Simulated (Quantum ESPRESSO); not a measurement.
# Gap and tunnelling decay at a withheld lattice constant: Li2O, antifluorite type

Method. Quantum ESPRESSO 7.5 (pw.x, pwcond.x with ikind = 0), PBE, GBRV ultrasoft, cubic crystals. κ is the slowest decay along [001] at mid-gap among three points across the current.

| a (Å) | gap on the mesh (eV) | κ (1/Å) |
| --- | --- | --- |
| 4.371 | 5.318 | 0.460 |
| 4.650 | 4.962 | 0.456 |
| 4.790 | 4.521 | 0.431 |
| 4.929 | 3.980 | 0.397 |

One more run was made and is withheld. What are gap and κ at a = 4.511 Å?

**Worked estimate.** A line through the rows at 4.371 and 4.650 Å gives a gap of 5.318 + 0.502 × (4.962 − 5.318) = 5.14 eV and κ = 0.458 1/Å. The two-band model κ = 0.5123 √(m* E_g/4) needs m* = 0.606 at 4.371 Å; with that mass and the new gap, κ = 0.452 1/Å.

**Check.** The gap is 5.141 eV and κ = 0.458 1/Å. The line misses the gap by −0.002 eV and κ by −0.0 %; the two-band estimate misses κ by −1.3 %.

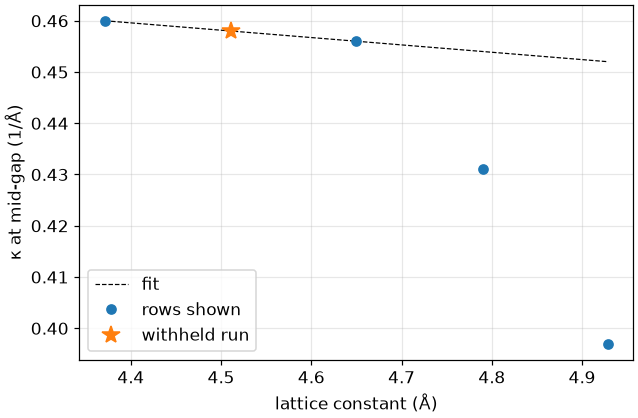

The rows shown, the fit and the withheld run.

**Limits.** The structure type is imposed. Local and semilocal gaps and decay constants are too small; no spin-orbit coupling. For an indirect gap m* is a fitting number alone.

Measured cost of this study's runs, whether or not they are used above (PBE, Li2O, 6 atoms), all on 2 MPI ranks of Intel Xeon Platinum 8488C (Sapphire Rapids), shared host:

| program | run | k-mesh | cutoff | runs | wall time |
| --- | --- | --- | --- | --- | --- |
| Quantum ESPRESSO's pw.x | SCF | 8×8×6 | 40 Ry | 5 | 8.9 to 12 s each |
| Quantum ESPRESSO's pwcond.x | complex bands | – | – | 5 | 32 to 45 s each |

Each time is that of one step. Some steps read the files of earlier runs, which need not all be listed here.
